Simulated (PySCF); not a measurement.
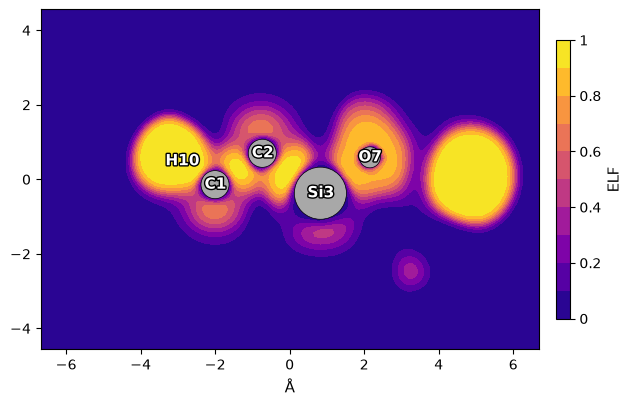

The picture shows: C4H12OSi2. Electron localisation function on the plane of atoms C2, C1 and H10. Grey discs cover the atomic cores.

Geometry: GFN2-xTB.

Computed with PBE0/pcSseg-1, SCF density, gas phase, non-relativistic in PySCF 2.14.0.

| atom | x (Å) | y (Å) | z (Å) |
| --- | --- | --- | --- |
| C | 2.8823 | 0.0797 | -0.3005 |
| C | 1.8317 | 0.1224 | 0.8011 |
| Si | 0.2037 | -0.6729 | 0.2564 |
| C | -0.7367 | 0.2497 | -1.1258 |
| C | -2.2341 | 0.1440 | -0.7984 |
| Si | -2.4059 | 0.0386 | 1.0986 |
| O | -0.9089 | -0.5183 | 1.4556 |
| H | 2.5406 | 0.6228 | -1.1784 |
| H | 3.0790 | -0.9476 | -0.5974 |
| H | 3.8191 | 0.5234 | 0.0329 |
| H | 1.6725 | 1.1573 | 1.1082 |
| H | 2.2125 | -0.4038 | 1.6765 |
| H | 0.3333 | -2.1107 | -0.0032 |
| H | -0.4452 | 1.3026 | -1.1229 |
| H | -0.5348 | -0.1228 | -2.1298 |
| H | -2.7910 | 0.9631 | -1.2533 |
| H | -2.6280 | -0.7754 | -1.2360 |
| H | -2.5511 | 1.3334 | 1.7577 |
| H | -3.3489 | -0.9762 | 1.5513 |

Interpret the plot.

Answer. The section cuts through C, Si, O and H sites. C–C (1.52 Å): the ELF peaks at about 0.95 between the atoms, as expected for a shared electron pair. Si–O (1.64 Å): the ELF peaks at about 0.85 between the atoms (a shared but strongly polarised pair). C–Si (1.89 Å): the ELF peaks at about 0.95 between the atoms (a covalent bond). C–H (1.09 Å): the ELF climbs to about 1 towards the hydrogen, as it does in any bond to H (an ordinary covalent bond to hydrogen). The ELF also peaks beside O7, away from the bonds: lone-pair regions.

Run time: the PBE0/pcSseg-1 NMR shielding run behind this (19 atoms in its input) took 70 s (wall time) on one thread of Arm Neoverse N1, with a peak memory of 0.86 GiB. The host was shared with other jobs.
